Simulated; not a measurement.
## Electronic structure of H5NSi···H4OSi in real space

```yaml
atoms:
  - { symbol: Si, position_ang: [0.3152, -0.5143, -0.4622] }
  - { symbol: O, position_ang: [-0.1278, -0.0973, 2.3669] }
  - { symbol: Si, position_ang: [-1.3868, -0.0981, 3.4251] }
  - { symbol: H, position_ang: [-2.4312, -1.0541, 3.0000] }
  - { symbol: H, position_ang: [-0.9694, -0.4702, 4.7934] }
  - { symbol: H, position_ang: [-1.9469, 1.2618, 3.4361] }
  - { symbol: H, position_ang: [0.9222, 0.7608, -0.0661] }
  - { symbol: H, position_ang: [-1.1196, -0.6111, -0.1688] }
  - { symbol: H, position_ang: [0.4580, -0.6277, -1.9353] }
  - { symbol: N, position_ang: [1.1467, -1.8644, 0.3709] }
  - { symbol: H, position_ang: [0.7740, -2.7752, 0.1822] }
  - { symbol: H, position_ang: [2.1389, -1.8927, 0.2453] }
  - { symbol: H, position_ang: [0.3822, -0.9185, 2.2678] }
```

Not at a stationary point (largest force 1.1 eV/Å).

Computed with RHF/6-31G* in the program.

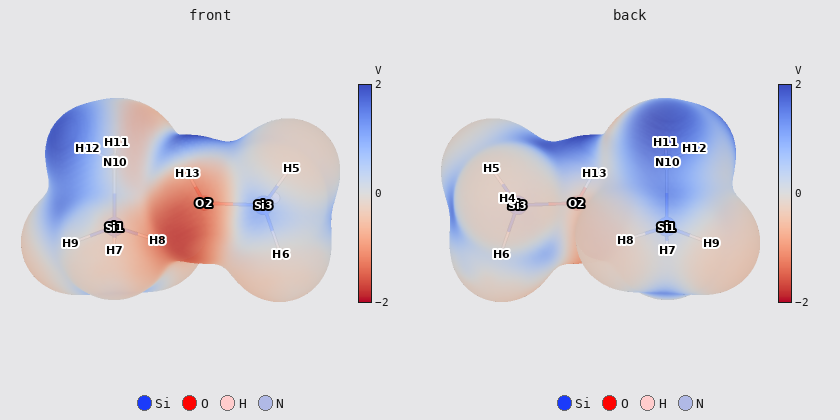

Figure 1. The electrostatic potential painted on the density surface at 0.002 e/bohr³, seen from the front and from behind; the colour scale runs from red (negative) to blue (positive).

### Describe the electrostatic potential map.

The most negative region (about −1.7 V) lies over O2, the most positive (about +1.9 V) over H11, H12 and H13. O2 is the likeliest acceptor of a hydrogen bond.

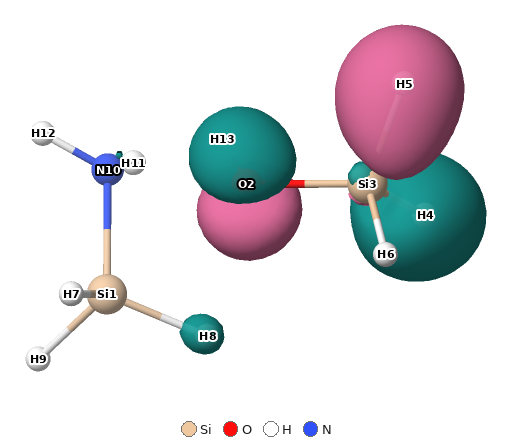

Figure 2. The HOMO−1 at ±0.15 Å⁻³ᐟ² (teal and pink are the two phases), seen at a tilt.

### Where does this orbital lie, and at what energy?

Its weight (Hirshfeld) is mainly on O2 (about 30 %), Si3 (about 25 %), H4 (about 20 %) and H5 (about 15 %). Its energy is −12.09 eV.

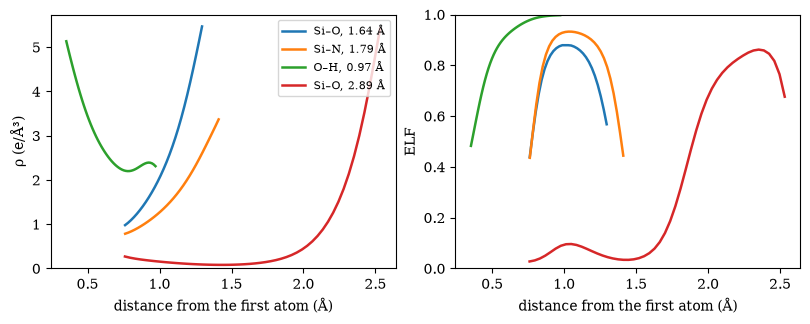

Figure 3. Electron density and ELF along straight lines between neighbouring atoms. The curves leave out the atomic cores.

### What can be read from the curves?

Si–O (1.64 Å): the density is about 1.2 e/Å³ at the midpoint; the ELF peaks at about 0.90 between the atoms: a polar covalent bond.
Si–N (1.79 Å): ρ is about 1 e/Å³ halfway; the ELF peaks at about 0.95 between the atoms; a shared but strongly polarised pair.
O–H (0.97 Å): ρ is about 3.6 e/Å³ halfway; the ELF climbs to about 1 towards the hydrogen, as it does in any bond to H; an ordinary covalent bond to hydrogen.
Si1···O2 (2.89 Å): the density falls to about 0.08 e/Å³ on the way; the ELF is about 0.05 at the midpoint.

The run behind this (13 atoms in its input) needed 39 s of wall time on one thread of Arm Neoverse V2, with a peak memory of 0.16 GiB. The command was `dft run input.yaml --threads 1 --pin off --max-ram 2048MiB --backend cpu --events-out ev --progress --plain --runs-dir out`. The host was shared with other jobs. The program was a development build.
